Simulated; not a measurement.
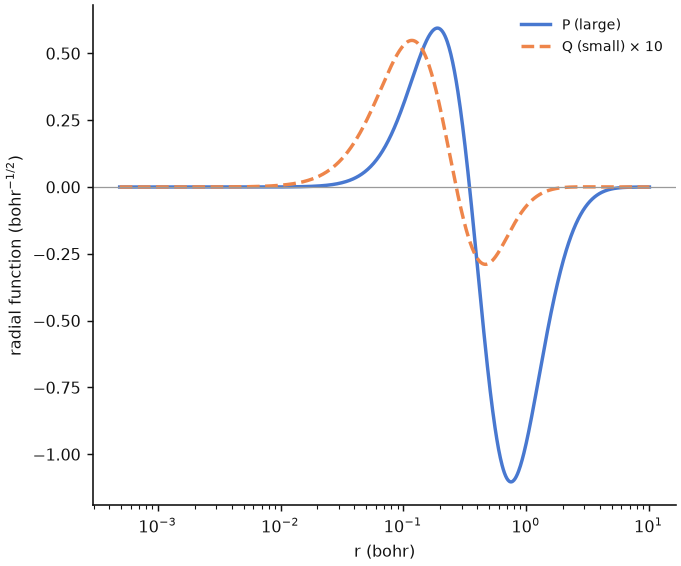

The Lr⁺ ion in the configuration [Rn] 5f14 7s2. The calculation used the in-house radial solver at this level: Dirac Kohn-Sham, PBEsol, spin-unpolarised, spherical densities, finite nucleus.

The plot shows the large and small radial components of the 5f5/2 spinor.

**Read the plot.**

The spinor has κ = 3: the large component has l = 3 and 1 radial node (r = 0.347 bohr), the small one has l = 2. The small component carries 0.064 % of the norm; ⟨r⟩ = 0.976 bohr and the eigenvalue is −21.0 eV.

Timing: the run behind this took 0.22 s (wall time) on one thread (processor not recorded).
